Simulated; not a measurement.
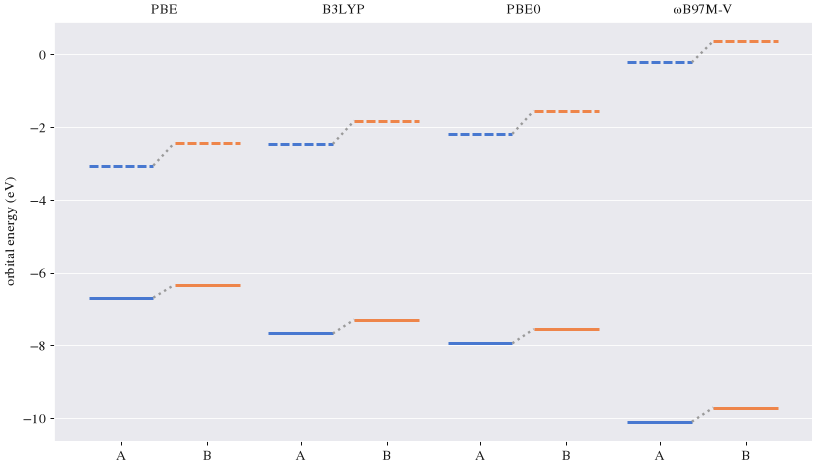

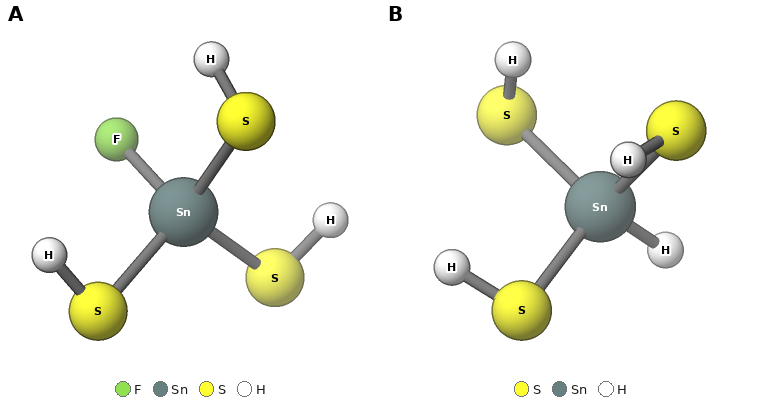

One change: A, SnH₃S₃F (SMILES [F][Sn]([SH])([SH])[SH]), becomes B, SnH₄S₃ (SMILES [SH][SnH]([SH])[SH]). F on Sn is replaced by H. HOMO (solid) and LUMO (dashed) computed in def2-TZVPP at PBE0-D4/def2-TZVP geometries, both minima by their frequencies, gas phase. Empty levels above zero depend strongly on the basis.

Q: What does the change do to HOMO and LUMO?

A: PBE: the HOMO rises by 0.36 eV, the LUMO rises by 0.63 eV, and the separation goes from 3.63 to 3.91 eV. B3LYP: the HOMO rises by 0.38 eV, the LUMO rises by 0.64 eV, and the separation goes from 5.21 to 5.47 eV. PBE0: the HOMO rises by 0.39 eV, the LUMO rises by 0.64 eV, and the separation goes from 5.76 to 6.01 eV. ωB97M-V: the HOMO rises by 0.39 eV, the LUMO rises by 0.59 eV, and the separation goes from 9.88 to 10.08 eV.

Q: Do the functionals agree on the effect?

A: They agree on the direction for both levels; the HOMO shift lies between 0.36 and 0.39 eV and the LUMO shift between 0.59 and 0.64 eV, while the separations themselves differ by up to 6.3 eV between functionals.

Note: core potentials past krypton; spin-orbit coupling is left out, and with Sn it can shift these values.
